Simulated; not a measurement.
**GaN/AlN superlattices of n and n bilayers along [0001]: modes against thickness**

Aim: how do the zone-centre modes of GaN/AlN superlattices of n and n bilayers along [0001] change with n?

Calculated with an electronic-structure code; DFT PBEsol, scalar-relativistic, plane waves, PAW; PAW set soft_1.

The structure was built from a prototype and need not be the compound's stable phase.

## 1. The starting structure

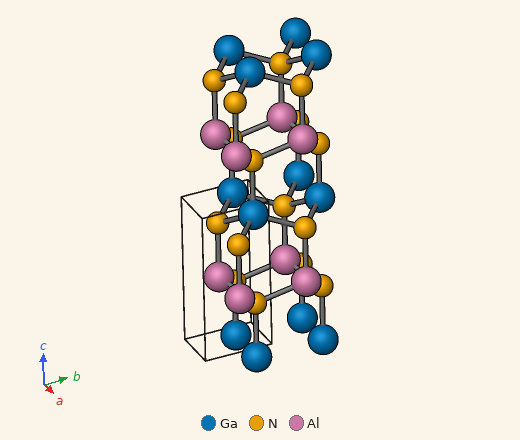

The cell as given, slightly off an axis (gallium blue, nitrogen orange, aluminium pink). 2×2×2 cells are drawn. Some periodic images of atoms are drawn too.

Structure file:

```cif
data_structure
_symmetry_space_group_name_H-M 'P3m1'
_symmetry_Int_Tables_number 156
_cell_length_a 3.1500
_cell_length_b 3.1500
_cell_length_c 5.0850
_cell_angle_alpha 90.000
_cell_angle_beta 90.000
_cell_angle_gamma 120.000
_cell_volume 43.70
loop_
_atom_site_label
_atom_site_type_symbol
_atom_site_symmetry_multiplicity
_atom_site_Wyckoff_symbol
_atom_site_fract_x
_atom_site_fract_y
_atom_site_fract_z
_atom_site_occupancy
Ga1 Ga 1 b 0.33333 0.66667 0.00000 1
N1 N 1 b 0.33333 0.66667 0.37800 1
Al1 Al 1 c 0.66667 0.33333 0.50000 1
N2 N 1 c 0.66667 0.33333 0.87800 1
```

## 2. First relaxation: n = 1

Cell and atoms are relaxed together, until forces and stress fall under their thresholds.

The cell for n = 1 and its atoms are relaxed.

Contents of input.yaml:

```yaml
crystal:
  lattice:
    - [3.15, 0.0, 0.0]
    - [-1.575, 2.72798, 0.0]
    - [0.0, 0.0, 5.085]
  atoms:
    - { symbol: Ga, position: [0.333333, 0.666667, 0.0] }
    - { symbol: "N", position: [0.333333, 0.666667, 0.378] }
    - { symbol: Al, position: [0.666667, 0.333333, 0.5] }
    - { symbol: "N", position: [0.666667, 0.333333, 0.878] }
kpoints:
  mp_grid: { grid: [9, 9, 6] }
hamiltonian:
  xc: pbesol
  pseudopotentials: { kind: paw, paw: { folder: soft_1 }, xc_functional: pbe }
scf:
  occupations: { method: gaussian, width: 0.02 }
output:
  forces: true
  stress: true
  eigenvalues: true
relax:
  adjacent_minimum: "off"
  f_tol: 0.004
  max_steps: 80
  cell: { stress_tol: 0.04 }
```

Started as:

```bash
$ dft run input.yaml --threads 8 --pin off --max-ram 20480MiB --backend cpu --events-out ev --progress --plain --runs-dir out
```

Numbers of over 12 decimals in the logs are rounded to 6 here.

The log of the run:

```text
[...]
cell:  # Å, volume = 43.6985 Å³
    - [3.146724, -1.2121820309928722e-19, 1.2805423024009754e-19]
    - [-1.573362, 2.725143, 0]
    - [2.0671611536098703e-19, 0, 5.095873]
  atoms:
    - { symbol: Ga, position: [0.333333, 0.666667, 0.000841378] }
    - { symbol: N, position: [0.333333, 0.666667, 0.385590] }
    - { symbol: Al, position: [0.666667, 0.333333, 0.498553] }
    - { symbol: N, position: [0.666667, 0.333333, 0.871015] }
[key lines of the parts left out:]
SCF converged after 9 iterations
Free energy (F): -5028.782184 eV
Fermi energy:    9.814610 eV
P = ⅓ Tr σ = 0.0072 GPa (0.072 kbar)
```

Wall time 8.9 s (8 threads of Arm Neoverse V1, shared host); peak memory 0.49 GiB; 42 s of CPU time.

Relaxation path:

| step | energy less that of the first step (eV) | largest force component (eV/Å) | pressure (GPa) | volume (Å³) |
| --- | --- | --- | --- | --- |
| 1 | 0.0000 | 0.9989 | 0.29 | 43.70 |
| 2 | -0.0297 | 0.4059 | -0.09 | 43.73 |
| 3 | -0.0353 | 0.0267 | 0.05 | 43.69 |
| 4 | -0.0353 | 0.0148 | 0.00 | 43.70 |
| 5 | -0.0353 | 0.0029 | 0.01 | 43.70 |
| 6* | -0.0353 | 0.0029 | 0.01 | 43.70 |

Relaxation steps marked * repeat the geometry before them on a plane-wave basis chosen anew for their cell, so energy and pressure can jump there.

Forces are held to the 6 operations that the run works with; a distortion that breaks them can't arise in this run.

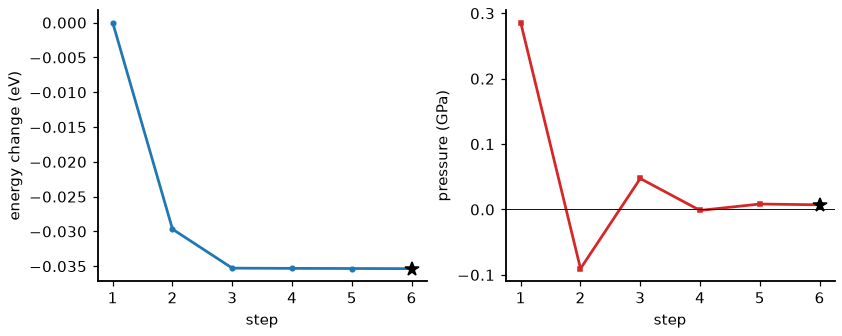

Energy and pressure along the relaxation. Stars mark steps on a basis chosen anew.

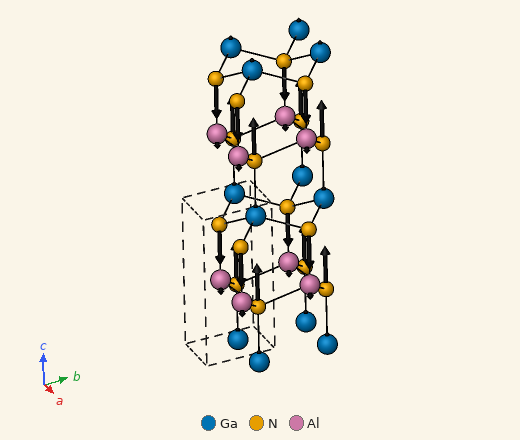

Displacements in the relaxation, exaggerated, measured against the changing cell; the longest in the cell stands for 0.04 Å. 2×2×2 cells are drawn. Some periodic images of atoms are drawn too.

| conventional cell, symmetrised | before | after | change |
| --- | --- | --- | --- |
| a (Å) | 3.150 | 3.147 | -0.1 % |
| b (Å) | 3.150 | 3.147 | -0.1 % |
| c (Å) | 5.085 | 5.096 | +0.2 % |
| volume (Å³/atom) | 10.92 | 10.92 | +0.0 % |

The atoms that moved most (Å, as changes of fractional coordinates times the final cell):

| atom | dx | dy | dz | length |
| --- | --- | --- | --- | --- |
| N2 | 0.000 | 0.000 | 0.039 | 0.039 |
| N4 | 0.000 | 0.000 | -0.036 | 0.036 |
| Al3 | 0.000 | 0.000 | -0.007 | 0.007 |

Final coordinates:

```xyz
4
Lattice="3.1467 0.0000 0.0000 -1.5734 2.7251 0.0000 0.0000 0.0000 5.0959" Properties=species:S:1:pos:R:3 pbc="T T T"
Ga    0.0000    1.8168    0.0043
N     0.0000    1.8168    1.9649
Al    1.5734    0.9084    2.5406
N     1.5734    0.9084    4.4386
```

This step gave:

* pressure: 0.007171 GPa
* gap on the k-mesh: 2.820 eV
* volume per atom: 10.92 Å³

The relaxation ends at 10.92 Å³/atom.

## 3. A member of the series: n = 1

The relaxation for n = 1 is finished with tight tolerances.

input.yaml, the sections that differ from step 2:

```yaml
crystal:
  lattice:
    - [3.1467244778, 0.0, 0.0]
    - [-1.5733622389, 2.7251433365, 0.0]
    - [0.0, 0.0, 5.095873408]
  atoms:
    - { symbol: Ga, position: [0.3333333333, 0.6666666667, 0.0008413775] }
    - { symbol: "N", position: [0.3333333333, 0.6666666667, 0.3855901769] }
    - { symbol: Al, position: [0.6666666667, 0.3333333333, 0.498553116] }
    - { symbol: "N", position: [0.6666666667, 0.3333333333, 0.8710153296] }
scf:
  occupations: { method: fixed }
relax:
  adjacent_minimum: "off"
  f_tol: 0.001
  max_steps: 60
  cell: { stress_tol: 0.01 }
# kpoints, hamiltonian, output: as in step 2
```

The log of the run:

```text
[...]
Crystal: 4 atoms, lattice volume = 43.699 Å³
Basis set: ecut = 420 eV, 845 PW (Γ), exchange–correlation on 48×48×72 points (8 copies of the dense FFT grid, shifted against one another)
Bands: 17, of which v1, the nominal top of the filled ones, is band 13 counted from 1 (12 counted from 0)
Symmetry: 6 space group operations
[...]
k-points: 62 of 486 (time reversal used)
[...]
--- Relaxed structure (3 steps of the walk, 3 accepted, 1 SCFs on fresh bases) ---
[...]
cell:  # Å, volume = 43.7000 Å³
    - [3.146630, 0.0, 0.0]
    - [-1.573315, 2.725062, 0]
    - [0.0, 0, 5.096358]
  atoms:
    - { symbol: Ga, position: [0.333333, 0.666667, 0.000872227] }
    - { symbol: N, position: [0.333333, 0.666667, 0.385590] }
    - { symbol: Al, position: [0.666667, 0.333333, 0.498554] }
    - { symbol: N, position: [0.666667, 0.333333, 0.870984] }
[key lines of the parts left out:]
SCF converged after 6 iterations
Free energy (F): -5028.782179 eV
Fermi energy:    8.404955 eV
P = ⅓ Tr σ = 0.0002 GPa (0.002 kbar)
```

Run time: 3.7 s. Hardware: 8 threads; peak memory 0.49 GiB.

Little changed from the start: no atom moved by 0.005 Å and no cell edge by 0.1 %.

This step gave:

| Item | Value |
| --- | --- |
| pressure | 2.40e-4 GPa |
| gap on the k-mesh | 2.819 eV |
| volume per atom | 10.93 Å³ |

The largest force component left is 0.39 meV/Å.

## 4. Zone-centre modes of the member: n = 1

The zone-centre modes follow for n = 1, with the response to a field.

input.yaml, the sections that differ from step 3:

```yaml
crystal:
  lattice:
    - [3.1466299913, 0.0, 0.0]
    - [-1.5733149957, 2.7250615088, 0.0]
    - [0.0, 0.0, 5.0963581492]
  atoms:
    - { symbol: Ga, position: [0.3333333333, 0.6666666667, 0.000872227] }
    - { symbol: "N", position: [0.3333333333, 0.6666666667, 0.3855901505] }
    - { symbol: Al, position: [0.6666666667, 0.3333333333, 0.4985536508] }
    - { symbol: "N", position: [0.6666666667, 0.3333333333, 0.8709839717] }
output:
  eigenvalues: true
phonons:
  method: dfpt
  dielectric: true
  rigid_motions: translations
# kpoints, hamiltonian, scf: as in step 3
# relax: removed
```

The log of the run:

```text
[...]
Crystal: 4 atoms, lattice volume = 43.700 Å³
Basis set: ecut = 420 eV, 845 PW (Γ), exchange–correlation on 48×48×72 points (8 copies of the dense FFT grid, shifted against one another)
Bands: 17, of which v1, the nominal top of the filled ones, is band 13 counted from 1 (12 counted from 0)
Symmetry: 6 space group operations
k-points: 140 of 486 (irreducible under 2 space group operations, time reversal used)
[...]
SCF iter   1: F=—  HF=-5030.639792 eV  |F-HF|=—  |Δ(HF+E_count)|=         —  Δρ=1.19e-1  dr2=6.02e0  ethr=3.10e-3  ⟨swp⟩=4.2  Hψ=9831  notcnv=0  defer=127
[...]
SCF iter  11: F=-5028.782179 eV  HF=-5028.782179 eV  |F-HF|=1.00e-11  |Δ(HF+E_count)|=  1.11e-10  Δρ=2.53e-7  dr2=2.55e-11  ethr=1.00e-12  ⟨swp⟩=6.3  Hψ=13200  notcnv=0
SCF 1 converged in 11 iterations: F = -5028.782179 eV  dr2 = 2.55e-11
[...]
NSCF: frozen V_eff on 4 k-points
DFPT response loops at Γ: preconditioner auto → Resta (q_TF=auto, 2.502 Å⁻¹)  ε∞=4.6 (no band partly filled); β = 1.00, the filter's whole step (`scf.mixing.beta` (0.50) is not read by the response loops at its default; to damp them type it under 1.00, their step now; it binds the ground state too); Broyden in place of MSR1
── the response to a field inside a basis, on 10×10×6 k-points: an SCF that follows is theirs, and a resumed run solves both again ──
Bands: 14, of which v1, the nominal top of the filled ones, is band 13 counted from 1 (12 counted from 0)
k-points: 165 of 600 (irreducible under 2 space group operations, time reversal used)
[...]
Eigensolver: Dense (165 Hₖ)
SCF iter   1: F=—  HF=-5028.782385 eV  |F-HF|=—  |Δ(HF+E_count)|=         —  Δρ=3.07e-4  dr2=9.61e-6  ethr=1.00e-1
[...]
SCF iter   4: F=-5028.782387 eV  HF=-5028.782387 eV  |F-HF|=1.75e-8  |Δ(HF+E_count)|=   1.01e-6  Δρ=9.16e-6  dr2=3.08e-8  ethr=6.75e-9
SCF 1 converged in 4 iterations: F = -5028.782387 eV  dr2 = 3.08e-8
[...]
WARN: field response: ε∞ stands inside a basis, on 10×10×6 points; the force constants stand on the 9×9×6 k-mesh, whose period is 13.96 times the interband length at k = (0.0000, 0.0000, 0.0000), direct gap 2.819 eV, under 14: take them and everything formed from them as unconverged, and compare with a denser kpoints.mp_grid
SCF converged after 11 iterations
Free energy (F): -5028.782179 eV
[...]
Internal energy: -5028.782179 eV  (E = F + TS)
E sigma→0 (E₀):  -5028.782179 eV
Fermi energy:    8.404951 eV
[...]
--- Band table (eV; the first three rows and the last of 140) ---
  k-point 0: bands = [... 9 lower, 7.2962, 8.2966, 8.4050, 8.4050, 11.2235, 13.8556, 18.0304, 18.8535]
  k-point 1: bands = [... 9 lower, 7.3381, 7.6293, 8.3596, 8.3596, 11.7795, 13.9195, 17.8557, 18.8275]
  k-point 2: bands = [... 9 lower, 7.4359, 7.4359, 8.2551, 8.2551, 12.7231, 14.0149, 17.4952, 18.3962]
  k-point 139: bands = [... 9 lower, 5.5511, 5.6372, 6.8153, 7.0402, 14.1760, 14.5783, 16.6971, 17.2354]
--- Phonons (Γ-DFPT): 8 representative perturbations + reference, on 140 of 486 k-points (Σ response iterations 25) ---
  k mesh reduced under 2 symmetry operations, with k and −k counted as one. Each operation leaves every solved perturbation unchanged. A smaller set is not considered because the run solves the response to a homogeneous field
  ASR residual: 2.333e-4 → 0.000e0 eV/Å²; symmetrization residual: 2.028e-4 eV/Å²
  ASR residual per site (eV/Å²): 1.88e-4 1.92e-4 2.33e-4 1.70e-4
  Γ frequencies (cm⁻¹): 0.00 0.00 0.00 181.20 181.20 414.14 562.04 562.04 589.32 637.42 637.42 697.98
  ε∞ (high-frequency dielectric tensor):
        5.107832    -0.000000    -0.000000
       -0.000000     5.107832    -0.000000
       -0.000000    -0.000000     5.278537
  ε⁰ (static dielectric tensor: ions relaxed, cell fixed):
        9.103159    -0.000000    -0.000000
       -0.000000     9.103159    -0.000000
       -0.000000    -0.000000    10.274122
  ε⁰ − ε∞ (ionic part):
        3.995326    -0.000000    -0.000000
       -0.000000     3.995326    -0.000000
       -0.000000    -0.000000     4.995585
  softest optical mode at Γ: 181.20 cm⁻¹; the repairs (sum rule, projections) moved no ω² at Γ by more than (7.14 cm⁻¹)²
  Born effective charges Z* (e; rows j = field, columns β = displacement):
    site 0:
         2.61381    0.00000   -0.00000
        -0.00000    2.61381   -0.00000
        -0.00000   -0.00000    2.58571
    site 1:
        -2.47221    0.00000    0.00000
         0.00000   -2.47221    0.00000
         0.00000    0.00000   -2.72651
    site 2:
         2.50942   -0.00000   -0.00000
        -0.00000    2.50942   -0.00000
        -0.00000   -0.00000    2.82862
    site 3:
        -2.65102   -0.00000    0.00000
         0.00000   -2.65102    0.00000
         0.00000    0.00000   -2.68782
  Z* charge neutrality: 2.439e-3 e pre-enforcement
  solved inside a basis spanned on kpoints, on 10×10×6 k-points, its susceptibility summed on 14×14×8: ε∞ is read to err by 1.6e-2, Z* by 1.5e-2 e (field_mesh: kpoints solves on kpoints); Z* is corrected for what the basis lacks
  optical modes at Γ without the LO–TO term, one row a degenerate level:
      ω (cm⁻¹)  modes    IR ((D/Å)²/amu)
        181.20      2             0.0382
        414.14      1             2.6132
        562.04      2            26.2419
        589.32      1            29.4415
        637.42      2            32.2948
        697.98      1             1.1423
  optical modes at Γ + LO–TO along q̂ = [1.0000, 0.0000, 0.0000]:
      ω (cm⁻¹)  modes    IR ((D/Å)²/amu)
        181.20      1             0.0191
        181.47      1             0.0055
        414.14      1             2.6132
        562.04      1            13.1209
        589.32      1            29.4415
        591.26      1             0.6610
        637.42      1            16.1474
        697.98      1             1.1423
        807.68      1            28.6209
  optical modes at Γ + LO–TO along q̂ = [0.0000, 1.0000, 0.0000]:
      ω (cm⁻¹)  modes    IR ((D/Å)²/amu)
        181.20      1             0.0191
        181.47      1             0.0055
        414.14      1             2.6132
        562.04      1            13.1209
        589.32      1            29.4415
        591.26      1             0.6610
        637.42      1            16.1474
        697.98      1             1.1423
        807.68      1            28.6209
  optical modes at Γ + LO–TO along q̂ = [0.0000, 0.0000, 1.0000]:
      ω (cm⁻¹)  modes    IR ((D/Å)²/amu)
        181.20      2             0.0382
        424.94      1             0.3554
        562.04      2            26.2419
        637.42      2            32.2948
        691.43      1             0.7530
        808.88      1            32.0887
```

Elapsed: 38 s, on 8 threads; peak memory 1 GiB.

The column dr2 measures how far the density is from self-consistency, as an energy; F and HF (Harris–Foulkes) agree once it is small.

This step gave:

| Quantity | Value |
| --- | --- |
| sum-rule residual before enforcement | 2.33e-4 eV/Å² |
| miss of the charge sum rule | 0.002439 e |
| estimated error of the dielectric tensor | 0.01599 |
| estimated error of the Born charges | 0.01470 e |
| point group | 3m |
| mean high-frequency dielectric constant | 5.165 |
| largest Born charge (third of the trace) | -2.663 e |
| mean static dielectric constant | 9.493 |
| top of the zone-centre spectrum with the field | 808.9 cm⁻¹ |
| highest mode at the zone centre of this cell (no LO-TO term) | 698.0 cm⁻¹ |
| lowest mode at the zone centre of this cell, translations apart | 181.2 cm⁻¹ |

Without the LO-TO term. Patterns of degenerate modes are one choice out of their space. Modes at Γ, with each element's share of the kinetic energy:

| mode | frequency (cm⁻¹) | symmetry | Ga % | N % | Al % |
| --- | --- | --- | --- | --- | --- |
| 1 | 0.0 | acoustic | 56 | 22 | 22 |
| 2 | 0.0 | acoustic | 56 | 22 | 22 |
| 3 | 0.0 | acoustic | 56 | 22 | 22 |
| 4 | 181.2 | E | 30 | 24 | 46 |
| 5 | 181.2 | E | 30 | 24 | 46 |
| 6 | 414.1 | A1 | 43 | 20 | 36 |
| 7 | 562.0 | E | 14 | 86 | 0 |
| 8 | 562.0 | E | 14 | 86 | 0 |
| 9 | 589.3 | A1 | 1 | 59 | 40 |
| 10 | 637.4 | E | 0 | 68 | 32 |
| 11 | 637.4 | E | 0 | 68 | 32 |
| 12 | 698.0 | A1 | 0 | 98 | 2 |

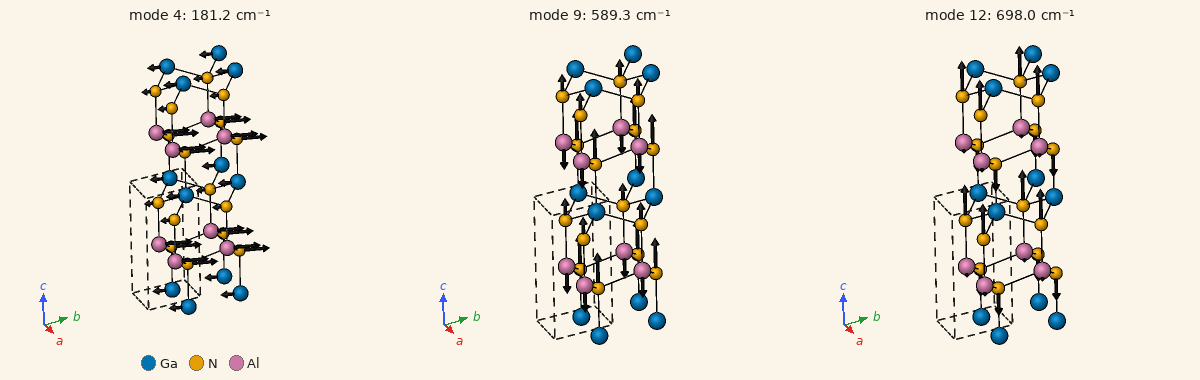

Displacement patterns of modes 4, 9 and 12 at Γ; arrows are exaggerated. 2×2×2 cells are drawn. Some periodic images of atoms are drawn too.

Levels of the cell without the LO-TO term. Lines of the infrared spectrum (strongest = 100):

| position (cm⁻¹) | label | relative intensity |
| --- | --- | --- |
| 181 | E | 0.1 |
| 414 | A1 | 8.1 |
| 562 | E | 81 |
| 589 | A1 | 91 |
| 637 | E | 100 |
| 698 | A1 | 3.5 |

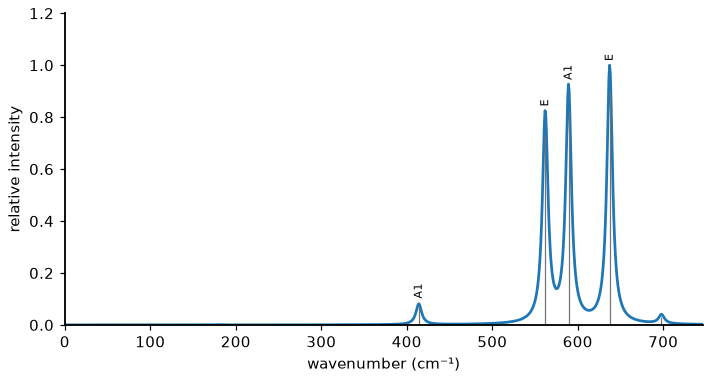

The infrared spectrum, broadened with Lorentzians of width 8 cm⁻¹; bars mark the lines.

Without the field, and with the three translations set apart, the lowest mode of the cell is real, 181 cm⁻¹, and the highest lies at 698.0 cm⁻¹.

The log warns of the k mesh: “the force constants stand on the 9×9×6 k-mesh, whose period is 13.96 times the interband length at k = (0.0000, 0.0000, 0.0000), direct gap 2.819 eV, under 14: take them and everything formed from them as unconverged”. So the frequencies of this run count as unconverged too.

(Part 1 of 2 ends here.)

[Logs are printed without paths, hosts, clocks, repeated set-up lines and the standing remarks that a program may print on its own settings, such as how far it seeks lower states.]

[Hosts, paths, dates, database ids (printed as entryN), source tags and the programs' standing remarks are cut or masked in the printed files.]
